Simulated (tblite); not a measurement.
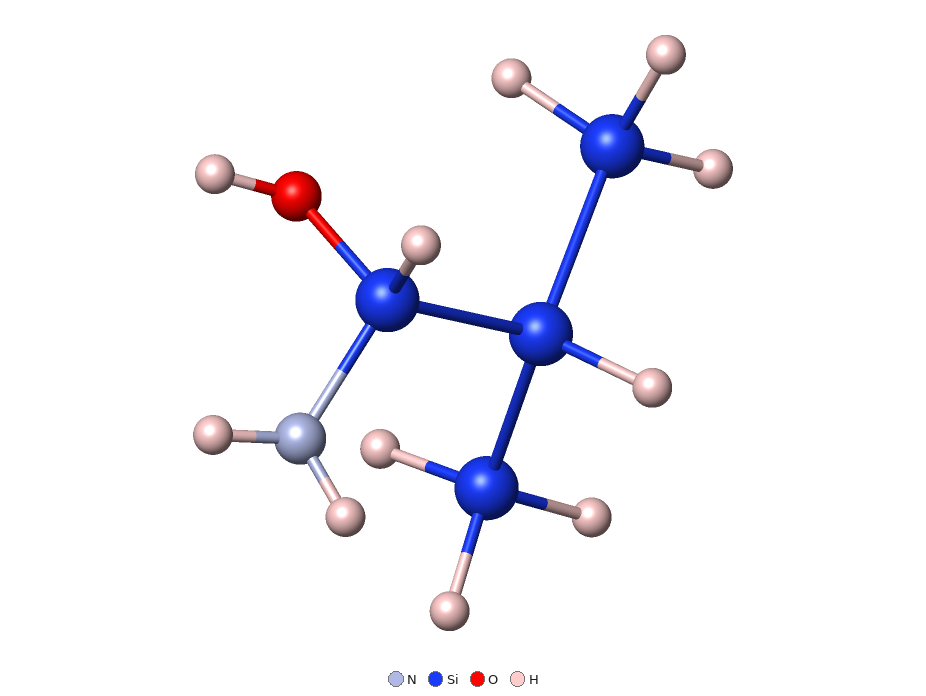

(Drawn from a calculation with tblite.)

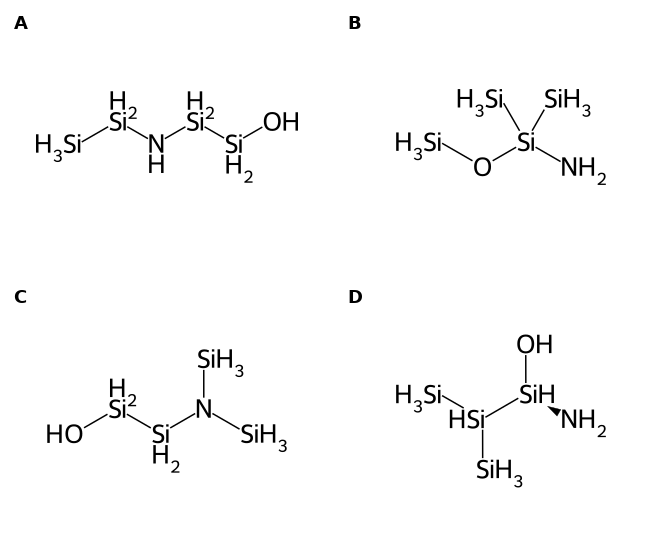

> The first picture shows one of the molecules drawn in the second. Which?

D, `N[Si@H](O)[SiH]([SiH3])[SiH3]`.

Timing: 4 timed runs behind this (inputs of 17 atoms) needed 0.82 to 0.85 s of wall time each, on one thread of Arm Neoverse V1. The hosts were shared with other jobs.
